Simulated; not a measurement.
# Lu2PN (ordered alloy on rocksalt lattice): optics runs under varied settings

Aim: run 2 optics inputs for Lu2PN (ordered alloy on rocksalt lattice) as typed, and read from each log whether it ends well.

Program: an electronic-structure code. Level of theory: plane waves, PAW; the settings change from run to run, as each input shows. These are calculated values, not measurements.

5 further runs of the same task are left out: 5 that didn't finish.

## Step 1: The system as given

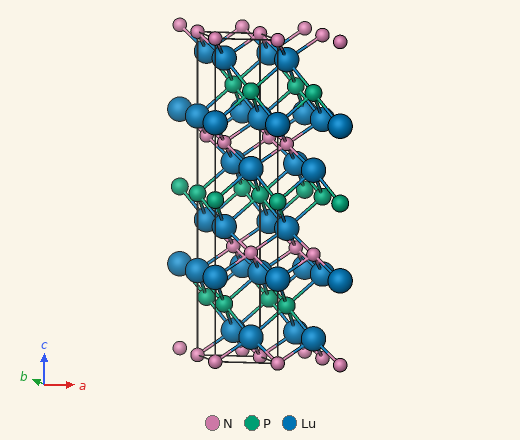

Start, viewed slightly off an axis; nitrogen pink, phosphorus teal, lutetium blue. 2×2×1 cells are drawn. Atoms on the faces are drawn again on the opposite ones. The cell drawn here is the conventional one.

Coordinates:

```cif
data_structure
_symmetry_space_group_name_H-M 'R-3m:H'
_symmetry_Int_Tables_number 166
_cell_length_a 3.5849
_cell_length_b 3.5849
_cell_length_c 18.0991
_cell_angle_alpha 90.000
_cell_angle_beta 90.000
_cell_angle_gamma 120.000
_cell_volume 201.44
loop_
_atom_site_label
_atom_site_type_symbol
_atom_site_symmetry_multiplicity
_atom_site_Wyckoff_symbol
_atom_site_fract_x
_atom_site_fract_y
_atom_site_fract_z
_atom_site_occupancy
N1 N 3 a 0.00000 0.00000 0.00000 1
P1 P 3 b 0.66667 0.33333 0.83333 1
Lu1 Lu 6 c 0.33333 0.66667 0.92751 1
```

The cell was relaxed beforehand with r2SCAN; those runs aren't shown. No run includes spin-orbit coupling, which matters for Lu.

## Step 2: Try 1

File input.yaml:

```yaml
crystal:
  lattice:
    - [1.7924633145, 1.0348791771, 6.0330353937]
    - [-1.7924633145, 1.0348791771, 6.0330353937]
    - [0.0, -2.0697583543, 6.0330353937]
  atoms:
    - { symbol: "N", position: [1.0, 0.0, 0.0] }
    - { symbol: P, position: [0.5, 0.5, 0.5] }
    - { symbol: Lu, position: [0.2608427802, 0.2608427802, 0.2608427802] }
    - { symbol: Lu, position: [0.7391572198, 0.7391572198, 0.7391572198] }
kpoints:
  mp_grid: { grid: [8, 8, 8] }
hamiltonian:
  xc: lda
scf:
  occupations: { method: fermi_dirac, width: 0.02 }
output:
  optics:
    e_range: [0, 15]
    de: 0.05
    sigma: 0.4
    scissors: 0
    scheme: fermi_dirac
    drude_damping: 0.1
    bands: { spectra_wanted_up_to: 15 }
    kdotp_interpolation: "off"
```

The run is started by

```
> dft run input.yaml --threads 4 --pin off --max-ram 3686MiB --backend cpu --events-out ev --progress --plain --runs-dir out
```

The log of the run:

```text
Warning: RAYON_NUM_THREADS=4 ignored (pool sized by the plan → 4); use --threads N
basis.fft_grid_basis auto: the FFT boxes are laid along the combinations [[1, 0, -1], [0, 1, -1], [0, 0, 1]] of the cell's own vectors, 3.585, 3.585 and 6.378 Å long. The dense box has 24×24×45 points. Along the cell's own vectors, as sized, it would have 45×45×45, 3.52 times as many. Of the 12 symmetry operations that the crystal satisfies within crystal.symmetry.tolerance (time reversal apart; of a slab, those that keep its plane) the dense box along the cell's own vectors carries 12, and the one as laid loses 8 of those. basis.fft_grid_basis: typed keeps the cell's own vectors: state it where this run's energies or levels are differenced outside the engine with another run's, or held beside a run that keeps those vectors.
Engine: dft, aarch64-unknown-linux-gnu
Pseudopotentials: kind: paw
Pseudopotential: N, paw, valence charge 5, recommended cutoff 420 eV (normal), N.paw
Pseudopotential: P, paw, valence charge 5, recommended cutoff 420 eV (normal), P.paw
Pseudopotential: Lu, paw, valence charge 25, recommended cutoff 420 eV (normal), Lu.paw
Functional definition: SPW92
  exchange = slater_x
  correlation = pw_c
Crystal: 4 atoms, lattice volume = 67.147 Å³
Basis set: ecut = 420 eV, 1293 PW (Γ), FFT grids on a1−a3, a2−a3, a3
Bands: 36, of which v1, the nominal top of the filled ones, is band 30 counted from 1 (29 counted from 0)
Symmetry: 12 space group operations
Space group: R-3m (ITA 166), of the structure as read, at distance tolerance 4.1e-5 Å
k-points: 65 of 512
Non-local potential: N, projectors of the file, l = 0: 2, l = 1: 2, l = 2: 1
Non-local potential: P, projectors of the file, l = 0: 2, l = 1: 2, l = 2: 2
Non-local potential: Lu, projectors of the file, l = 0: 3, l = 1: 2, l = 2: 2, l = 3: 3
PAW form: soft (Blöchl's): semilocal exchange-correlation on the pseudo side does not see the compensation charge
PAW frozen core: N, regenerated for the run's functional, and the local potential with it (the file was generated under x = pbe(κ = 0.804, μ = 0.2195149727645171), c = pbe(β = 0.06672455060314922))
PAW frozen core: P, regenerated for the run's functional, and the local potential with it (the file was generated under x = pbe(κ = 0.804, μ = 0.2195149727645171), c = pbe(β = 0.06672455060314922))
PAW frozen core: Lu, regenerated for the run's functional, and the local potential with it (the file was generated under x = pbe(κ = 0.804, μ = 0.2195149727645171), c = pbe(β = 0.06672455060314922))
PAW one-centre angular grid: N, 110 points (default); XC on 64 Gauss nodes
PAW one-centre angular grid: P, 110 points (default); XC on 64 Gauss nodes
PAW one-centre angular grid: Lu, 590 points (default); XC on 64 Gauss nodes
Initial density: superposition of atomic densities (neutral atoms: chi_scale 0, normalization atom), corrected by the library's trained network
Initial wavefunctions: pseudopotential atomic-orbital guess
Functional: x = slater, c = lda
SCF iter   1: F=—  HF=-30092.382176 eV  |F-HF|=—  |Δ(HF+E_count)|=         —  Δρ=1.24e-2  dr2=1.43e-1  ethr=1.77e-3  ⟨swp⟩=7.0  Hψ=11496  notcnv=0
preconditioner: auto → Resta (q_TF=auto, 2.678 Å⁻¹)  ε∞=8.0  [insulator: Δε(μ)=0.132 eV  Ē_g=12.854 eV  σ=0.020 eV  W_gap=0.52  n_scr=28 (ndim 8)  ℏωp=33.9 eV  f_vac=0.000  D(μ)=0.60/eV (n_scr^D=2)  ε∞_Penn≈8.0]
SCF iter   2: F=—  HF=-30092.351479 eV  |F-HF|=—  |Δ(HF+E_count)|=   3.07e-2  Δρ=4.45e-3  dr2=6.39e-3  ethr=2.39e-4  ⟨swp⟩=3.6  Hψ=5582  notcnv=0  defer=94
SCF iter   3: F=—  HF=-30092.350116 eV  |F-HF|=—  |Δ(HF+E_count)|=   1.36e-3  Δρ=2.17e-3  dr2=1.83e-3  ethr=1.07e-5  ⟨swp⟩=3.1  Hψ=4539  notcnv=0  defer=94
SCF iter   4: F=—  HF=-30092.350026 eV  |F-HF|=—  |Δ(HF+E_count)|=   9.02e-5  Δρ=1.17e-3  dr2=7.09e-4  ethr=3.05e-6  ⟨swp⟩=3.8  Hψ=5727  notcnv=0  defer=94
SCF iter   5: F=—  HF=-30092.349507 eV  |F-HF|=—  |Δ(HF+E_count)|=   5.19e-4  Δρ=2.12e-4  dr2=3.59e-5  ethr=1.18e-6  ⟨swp⟩=3.5  Hψ=5839  notcnv=0  defer=94
SCF iter   6: F=—  HF=-30092.349504 eV  |F-HF|=—  |Δ(HF+E_count)|=   3.29e-6  Δρ=7.96e-5  dr2=4.08e-6  ethr=5.99e-8  ⟨swp⟩=2.3  Hψ=4049  notcnv=0  defer=94
SCF iter   7: F=—  HF=-30092.349502 eV  |F-HF|=—  |Δ(HF+E_count)|=   1.47e-6  Δρ=1.79e-5  dr2=1.83e-7  ethr=6.80e-9  ⟨swp⟩=2.8  Hψ=5173  notcnv=0  defer=94
SCF iter   8: F=—  HF=-30092.349502 eV  |F-HF|=—  |Δ(HF+E_count)|=   9.39e-9  Δρ=9.20e-6  dr2=4.64e-8  ethr=3.05e-10  ⟨swp⟩=3.2  Hψ=5278  notcnv=0  defer=94
SCF iter   9: F=—  HF=-30092.349502 eV  |F-HF|=—  |Δ(HF+E_count)|=   6.72e-9  Δρ=5.30e-6  dr2=1.44e-8  ethr=7.73e-11  ⟨swp⟩=2.7  Hψ=4030  notcnv=0  defer=94
SCF iter  10: F=—  HF=-30092.349502 eV  |F-HF|=—  |Δ(HF+E_count)|=   2.98e-9  Δρ=1.27e-6  dr2=7.35e-10  ethr=2.40e-11  ⟨swp⟩=2.0  Hψ=3901  notcnv=0  defer=94
SCF iter  11: F=—  HF=-30092.349502 eV  |F-HF|=—  |Δ(HF+E_count)|=  7.28e-11  Δρ=1.48e-7  dr2=1.74e-11  ethr=1.23e-12  ⟨swp⟩=3.3  Hψ=5919  notcnv=0  defer=94
SCF iter  12: F=-30092.349502 eV  HF=-30092.349502 eV  |F-HF|=1.46e-11  |Δ(HF+E_count)|=  7.28e-12  Δρ=7.66e-8  dr2=3.04e-12  ethr=1.00e-12  ⟨swp⟩=12.5  Hψ=11712  notcnv=0
SCF 1 converged in 12 iterations: F = -30092.349502 eV  dr2 = 3.04e-12
NSCF: frozen V_eff on 65 k-points
SCF converged after 12 iterations
Free energy (F): -30092.349502 eV
Harris-Foulkes:  -30092.349502 eV  (|F-HF|=1.46e-11)
Internal energy: -30092.348732 eV  (E = F + TS)
E sigma→0 (E₀):  -30092.349117 eV
Entropy (-TS):   -0.000771 eV (-0.193 meV/atom)
Fermi energy:    14.561774 eV
--- Per-component energies (eV) ---
  E_band       = 142.527819
  E_kinetic    = 1043.512724
  E_local      = -13621.466962  (includes V_loc(G=0)·N_el)
  E_nonlocal   = 1254.465470
  E_hartree    = 5730.299177
  E_xc         = -557.366534
  E_vxc        = -657.750506  (∫ρ·V_xc dr)
  E_paw        = -14929.267295  (= ΣΔE_a)
  E_vpaw       = 663.168744  (= ΣTr[D̂ρ^β])
  E_aug_tail   = 0.000142  (compensation charges beyond the density's cutoff)
  E_ewald      = -9017.360120
  E_core_change = 4.834665  (= ΣΔE_core)
  E_smearing   = -0.000771  (= −TS)
  E_closure    = -0.000000  (closes the sum)
  Σ components = -30092.349502   (vs F -30092.349502, Δ=0.00e0)
--- Band table (eV; the first three rows and the last of 65) ---
  k-point 0: bands = ["-40.8352", "-40.8082", "-11.8944", "-11.4516", "-11.4516", "-11.4205", "-11.3915", "-11.3915", "1.0863", "4.4447", "9.1042", "10.1466", "10.1466", "10.1847", "10.2642", "10.2970", "10.2970", "10.3072", "10.3521", "10.3521", "10.3656", "10.3718", "10.3718", "10.3825", "10.3866", "11.7056", "11.7056", "14.3592", "15.2659", "15.2659", "16.1759", "16.5579", "16.5579", "17.5098", "17.9720", "17.9720"]
  k-point 1: bands = ["-40.8324", "-40.8072", "-11.8706", "-11.5135", "-11.4660", "-11.4425", "-11.4136", "-11.3991", "1.2140", "4.4748", "9.3989", "10.1333", "10.1582", "10.1965", "10.2703", "10.2981", "10.3099", "10.3162", "10.3419", "10.3501", "10.3559", "10.3679", "10.3691", "10.3739", "10.3757", "11.6565", "11.7899", "13.6703", "14.1026", "14.7142", "16.2495", "16.8334", "17.2873", "17.6830", "18.3208", "18.8349"]
  k-point 2: bands = ["-40.8251", "-40.8053", "-11.8155", "-11.6357", "-11.5497", "-11.4995", "-11.4316", "-11.4185", "1.4734", "4.6812", "9.9082", "10.1226", "10.1879", "10.2301", "10.2868", "10.3008", "10.3198", "10.3336", "10.3344", "10.3386", "10.3409", "10.3577", "10.3603", "10.3657", "10.4631", "11.4599", "11.9402", "12.1997", "13.1586", "14.0698", "15.9362", "17.5060", "18.0712", "18.3032", "18.4644", "18.9590"]
  k-point 64: bands = ["-40.8330", "-40.8104", "-11.8005", "-11.5248", "-11.4458", "-11.4458", "-11.3975", "-11.3975", "1.2730", "4.0608", "9.9926", "10.0672", "10.1617", "10.1617", "10.2723", "10.2901", "10.2901", "10.3073", "10.3224", "10.3224", "10.3519", "10.3519", "10.3828", "10.3863", "11.2285", "11.4952", "12.0105", "12.0105", "14.2370", "14.2370", "16.9574", "17.3458", "17.5730", "17.5730", "18.2259", "18.2259"]
```

Run time: 33 s. Hardware: 4 threads of Arm Neoverse N1, shared host; peak memory 0.73 GiB.

optics.tsv begins:

```
# drude_damping_ev = 1e-1
# drude_plasma_energy_squared_ev2(xx yy zz xy xz yz) = 4.365331 4.365331 9.494029 0.000000 0.000000 -0.000000
# drude_plasma_energy_ev(xx yy zz) = 2.089338 2.089338 3.081238
# f_sum_n_eff(xx yy zz) = 29.959955 29.959955 30.132221 of n_electrons = 60.000000
# n_bands = 66
# n_bands_set_by = photon_energy
# valid_up_to_ev = 24.101774
```

The dielectric function from optics.tsv (yy equals xx), one row in 10:

```
E (eV)   ε₂ xx    ε₂ zz    ε₁ xx    ε₁ zz
  0.05  699.86  1519.10  -319.20  -744.16
  0.55   15.09     6.86    11.01   -14.49
  1.05   16.87     4.56    10.84     8.14
  1.55   13.69     7.69     6.00    12.24
  2.05   10.00    10.83     4.55    11.08
  2.55    7.90    11.76     4.91     7.94
  3.05    7.44    10.65     5.46     5.41
  3.55    7.63     9.09     5.36     4.67
  4.05    7.86     8.81     4.94     4.87
  4.55    8.11     9.46     4.27     4.20
  5.05    8.17     9.44     3.44     2.83
  5.55    8.07     9.03     2.63     1.88
  6.05    7.88     8.71     1.86     0.91
  6.55    7.63     8.06     1.14    -0.01
  7.05    7.35     7.35     0.41    -0.61
  7.55    6.90     6.75    -0.35    -1.08
  8.05    6.28     6.21    -0.95    -1.57
  8.55    5.67     5.53    -1.39    -2.10
  9.05    5.06     4.68    -1.82    -2.46
  9.55    4.28     3.80    -2.16    -2.61
 10.05    3.44     2.94    -2.23    -2.54
 10.55    2.70     2.18    -2.10    -2.26
 11.05    2.10     1.63    -1.78    -1.81
 11.55    1.72     1.35    -1.39    -1.34
 12.05    1.53     1.22    -1.05    -0.98
 12.55    1.45     1.15    -0.79    -0.72
 13.05    1.43     1.12    -0.64    -0.51
 13.55    1.40     1.12    -0.59    -0.37
 14.05    1.31     1.12    -0.60    -0.31
 14.55    1.15     1.08    -0.61    -0.29
```

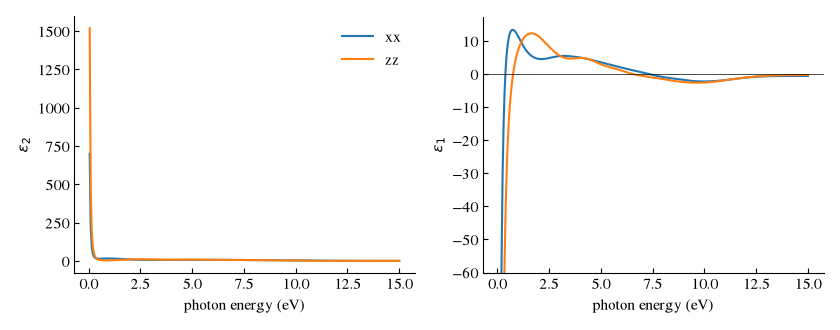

ε₂ and ε₁ against photon energy, from the bands summed. The free carriers drive ε₁ far below the frame at low energy.

(Continued in part 2 of 2.)
